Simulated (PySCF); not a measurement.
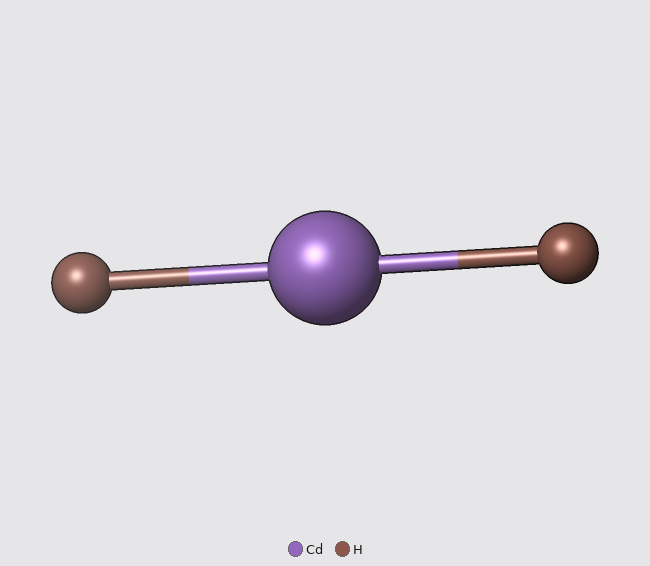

Computed geometry: B3LYP/def2-TZVP with core potentials optimisation.

Count the atoms of each element.

CdH2, 3 atoms: 1 cadmium and 2 hydrogen.

Give the symmetry (Schoenflies symbol).

D∞h.

How many bonds of each kind are drawn?

2 Cd–H. Sticks follow a distance rule.

More results for the same structure follow; atom numbers are the same in all pictures, views and colours differ.

Shape

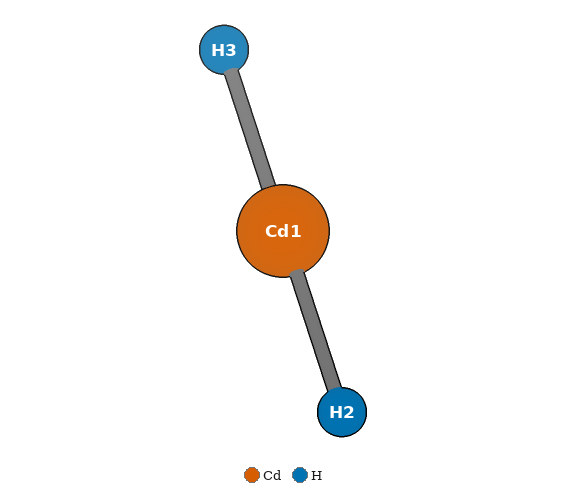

The atoms are numbered.

Estimate the angles H2–Cd1–H3.

```json
{"angle": "H2–Cd1–H3", "degrees": "180.0"}
```

Electronic properties

Level of theory: RKS-based B3LYP, Cd def2-TZVP with ECP28, H def2-TZVP; scalar-relativistic core potentials; density fitting (PySCF 2.14.0).

What does the calculation give?

- HOMO energy (Kohn–Sham orbital): −7.64 eV
- LUMO energy (Kohn–Sham orbital): −1.00 eV
- HOMO–LUMO gap: 6.63 eV
- mean static polarisability: 31.0 bohr³
- ideal-gas entropy at 298 K (rigid rotor, harmonic): 209.3 J/(mol K)
- harmonic zero-point energy: 29.1 kJ/mol

Vibrations

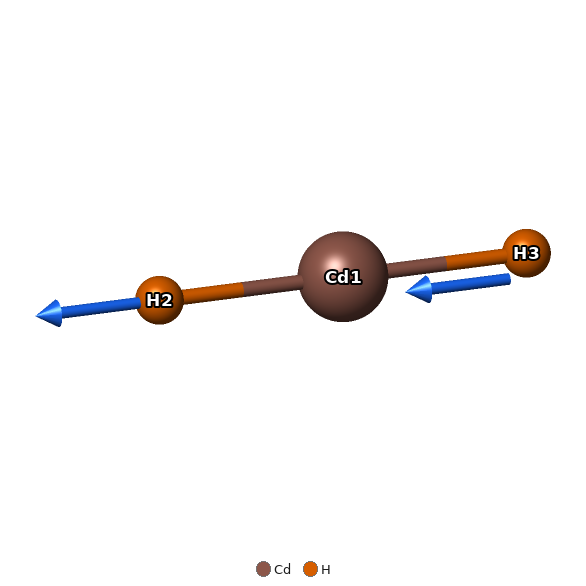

The arrows show one normal mode. Harmonic vibrations computed with RKS-based B3LYP, Cd def2-TZVP with ECP28, H def2-TZVP; scalar-relativistic core potentials; density fitting (PySCF 2.14.0) at a stationary point of the same level.

What kind of motion is it?

Mostly out-of-phase stretching of 2 Cd–H bonds.

Estimate its harmonic wavenumber.

1790 cm⁻¹, symmetry σu+ in D∞h, infrared intensity 413 km/mol; it is mode 3 of 4 counted from the lowest.

Charges

The questions are on Mulliken charges. Properties computed with RKS-based B3LYP, Cd def2-TZVP with ECP28, H def2-TZVP; scalar-relativistic core potentials; density fitting (PySCF 2.14.0).

Give the Mulliken charges atom by atom.

```
atom  value (e)
 Cd1       0.31
  H2      −0.16
  H3      −0.16
```

Mulliken values depend strongly on the basis set and can even reverse the polarity of a bond.

Run time: the PySCF run behind this (3 atoms in its input) needed 4.1 s (wall time) on 2 threads of Arm Neoverse V2. The host was shared, so the time is rough.
